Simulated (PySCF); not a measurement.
**Run report: C3H4ClN3, NMR shielding calculation**

System: C3H4ClN3.
Method: GIAO B3LYP/pcSseg-1 NMR shielding, non-relativistic, gas phase (PySCF 2.14.0).

The geometry comes from this level: GFN2-xTB, MD frame at 1099.5 fs, 300 K. Figures and captions count atoms from 1; the log counts them from 0 in places.

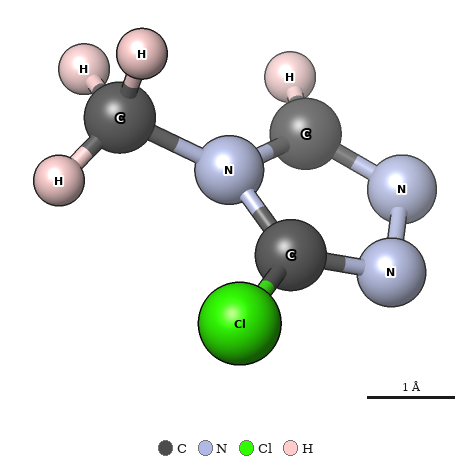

The input geometry (ball-and-stick view, seen at a tilt). Bond lengths as drawn: C–Cl 1.69 Å, C–H 1.02 to 1.08 Å, C–N 1.28 to 1.45 Å and N–N 1.38 Å.

Key numbers

| quantity | value |
| --- | --- |
| outcome | converged |
| total energy | −741.099172 hartree |
| HOMO | −7.30 eV |
| LUMO | −0.11 eV |
| dipole moment | 6.12 D |
| isotropic shielding, C | 30.8 to 153.9 ppm |
| isotropic shielding, N | −114.7 to 80.9 ppm |
| isotropic shielding, Cl | 779.4 ppm |
| isotropic shielding, H | 25.0 to 29.4 ppm |
| hardware | 1 CPU thread, shared host |
| wall time | 13 s |
| peak memory | 0.73 GiB |

Input file
```
{"job": {"kind": "nmr", "xc": "B3LYP", "basis": "pcSseg-1", "pop": false}, "charge": 0, "multiplicity": 1}
C     -0.976346    -0.271402     0.933146
N     -0.301629     0.392598    -0.161581
C      0.945348     0.117788    -0.674745
N      1.223503     0.767065    -1.744597
N      0.138524     1.585695    -1.969816
C     -0.746192     1.297903    -1.048343
Cl    -2.320047     1.893898    -0.948934
H     -0.263981    -0.721979     1.602088
H     -1.625005     0.393456     1.464026
H     -1.451431    -1.088120     0.493540
H      1.690229    -0.432538    -0.242747
```

The first line tells a small driver script what to run in PySCF; the rest is the geometry in Å.

Command:
```bash
OMP_NUM_THREADS=1 python <driver script> task.json out
```

Output
```
coarse grid: 10552 points
cycle   1  E = -740.9862754557  dE =  1.461e+00  |g| = 5.173e-01  |ddm| = 3.208e+00
cycle   2  E = -740.7853582007  dE =  2.009e-01  |g| = 1.099e+00  |ddm| = 1.387e+00
cycle   3  E = -741.0508205647  dE = -2.655e-01  |g| = 1.105e-01  |ddm| = 9.188e-01
cycle   4  E = -741.0524593402  dE = -1.639e-03  |g| = 6.320e-02  |ddm| = 1.134e-01
cycle   5  E = -741.0533156833  dE = -8.563e-04  |g| = 1.611e-02  |ddm| = 5.910e-02
cycle   6  E = -741.0533706240  dE = -5.494e-05  |g| = 4.972e-03  |ddm| = 1.620e-02
cycle   7  E = -741.0533761035  dE = -5.480e-06  |g| = 1.061e-03  |ddm| = 4.357e-03
final grid: 99840 points
cycle   8  E = -741.0991639281  dE = -2.813e-05  |g| = 5.768e-03  |ddm| = 1.946e-02
cycle   9  E = -741.0991584689  dE =  5.459e-06  |g| = 7.640e-03  |ddm| = 1.079e-02
cycle  10  E = -741.0991716077  dE = -1.314e-05  |g| = 1.158e-03  |ddm| = 6.427e-03
cycle  11  E = -741.0991718765  dE = -2.688e-07  |g| = 3.115e-04  |ddm| = 9.967e-04
cycle  12  E = -741.0991718933  dE = -1.679e-08  |g| = 1.588e-04  |ddm| = 3.428e-04
cycle  13  E = -741.0991718981  dE = -4.811e-09  |g| = 3.917e-05  |ddm| = 1.180e-04
cycle  14  E = -741.0991718983  dE = -2.660e-10  |g| = 1.857e-05  |ddm| = 4.265e-05
```

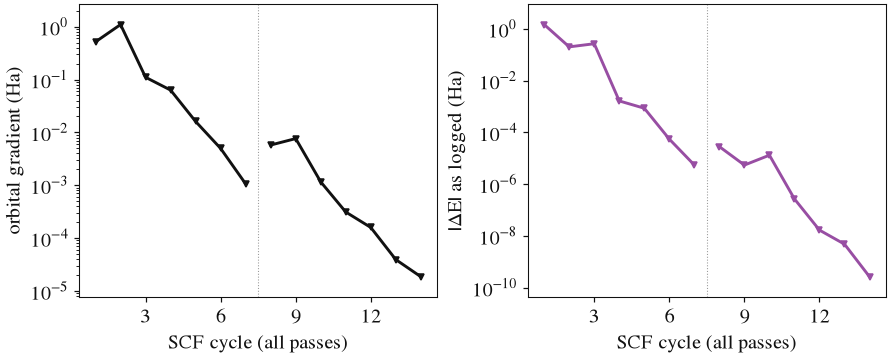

Convergence of the self-consistent field: orbital gradient and size of the energy change against the SCF cycle. The dotted line marks the change from a coarse to the final integration grid. The first 7 cycles use a coarse grid, the final grid takes over at cycle 8, and the field converges after 14 cycles in all.

```
converged SCF energy = -741.0991718983

GIAO shielding tensors (ppm)
atom      isotropic    diamagn.    paramagn.     s11        s22        s33       span
  0 C      153.899     245.076     -91.177    136.011    138.262    187.425     51.414
  1 N       80.899     330.154    -249.254    -29.629    119.057    153.270    182.899
  2 C       34.928     250.067    -215.139    -53.745     59.237     99.292    153.037
  3 N     -114.665     328.774    -443.439   -347.898   -171.746    175.651    523.549
  4 N     -112.327     326.710    -439.037   -335.344   -132.670    131.032    466.375
  5 C       30.839     250.072    -219.233    -61.838     72.576     81.778    143.616
  6 Cl     779.389    1145.316    -365.927    543.913    795.169    999.084    455.171
  7 H       28.511      30.332      -1.821     23.620     27.450     34.462     10.842
  8 H       28.507      28.919      -0.413     23.163     28.749     33.608     10.445
  9 H       29.446      30.548      -1.102     25.075     26.812     36.451     11.375
 10 H       25.023      33.555      -8.532     22.138     25.232     27.699      5.561
```

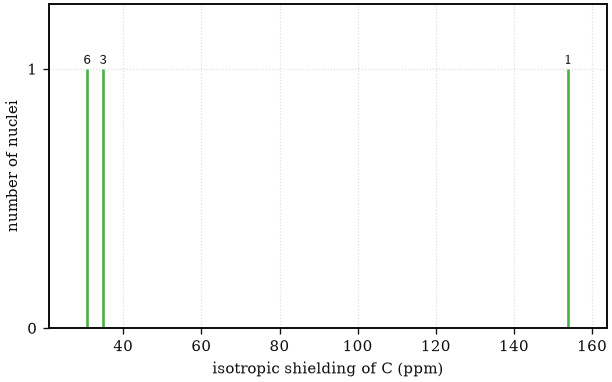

Isotropic shieldings of the carbon nuclei in this fixed geometry, labelled by atom number; shielding grows to the right, so chemical shift grows to the left. The least shielded is C6 (30.8 ppm), the most shielded C1 (153.9 ppm).

Hardware: one thread of Arm Neoverse V1. The machine was shared with other jobs.
